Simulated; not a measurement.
W (Im-3m, No. 229): a calculation's starting geometry.

```cif
data_structure
_symmetry_space_group_name_H-M 'P 1'
_symmetry_Int_Tables_number 1
_cell_length_a 3.1357
_cell_length_b 3.1357
_cell_length_c 3.1357
_cell_angle_alpha 90.000
_cell_angle_beta 90.000
_cell_angle_gamma 90.000
_cell_volume 30.83
loop_
_atom_site_label
_atom_site_type_symbol
_atom_site_fract_x
_atom_site_fract_y
_atom_site_fract_z
_atom_site_occupancy
W1 W 0.00000 0.00000 0.00000 1
W2 W 0.50000 0.50000 0.50000 1
```

> What will a Z-contrast image along [110] show? Simulated incoherent Z contrast: every atom adds Z^1.7 spread by a probe of 0.82 Å full width; channelling and multiple scattering are left out. The probe carries 15 % of its weight in a tail 2.5 times as wide. The display is stretched by a gamma of 0.65; percentages refer to the linear signal. Shot noise and the speckle of an amorphous layer were added.

The columns repeat on a rectangular net of 1.57 × 2.22 Å (plane group p2mm). All columns are alike (W). The shortest distance between visible columns is 1.57 Å in projection. Along the beam the structure repeats every 4.43 Å (by the cell; the image doesn't show it).

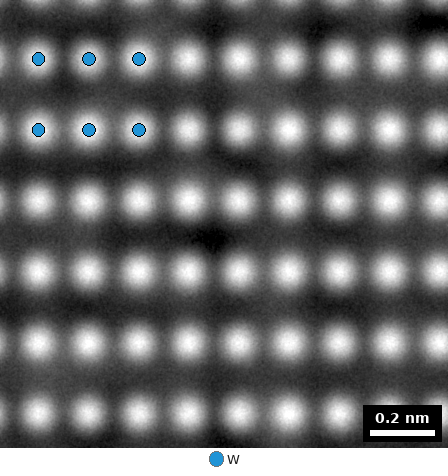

The simulated image, with the columns of the model marked in one corner.

Cost: the LDA single point behind this needed 3.2 s on 4 threads (processor not recorded). The program was a development build.
